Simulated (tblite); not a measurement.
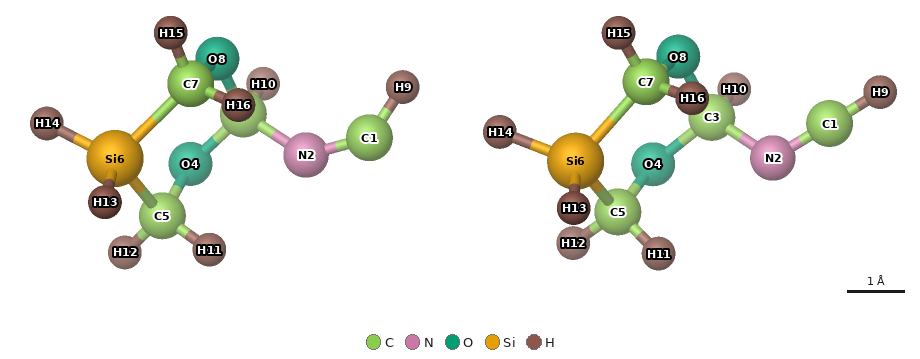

Two geometries of C4H8NO2Si (multiplicity 2), drawn at one scale. One is the start of a relaxation, the other its converged end. A ball-and-stick model, seen from a free direction.

All numbers below come from GFN2-xTB geometry optimisation, gas phase in tblite. 

Which one is relaxed?

The left one is the relaxed one. The energy falls by 0.917 eV in 89 geometry steps. The largest move after the best rigid fit is that of H9, 0.33 Å. Largest moves by element: H 0.33 Å, C 0.28 Å, N 0.16 Å, O 0.08 Å, Si 0.07 Å. Some distances before and after: C3–O4 1.456 → 1.376 Å, Si6–H13 1.498 → 1.462 Å, C5–Si6 1.882 → 1.908 Å, C1–N2 1.188 → 1.212 Å. Bond angles that change, for instance: N2–C1–H9 179.4° → 134.8°, C1–N2–C3 114.6° → 133.7°, O4–C5–Si6 115.4° → 107.4°.

The GFN2-xTB geometry optimisation behind this (16 atoms in its input) took 0.43 s of wall time on one thread of AMD EPYC 9R45, with a peak memory of 0.18 GiB. The host was shared with other jobs.
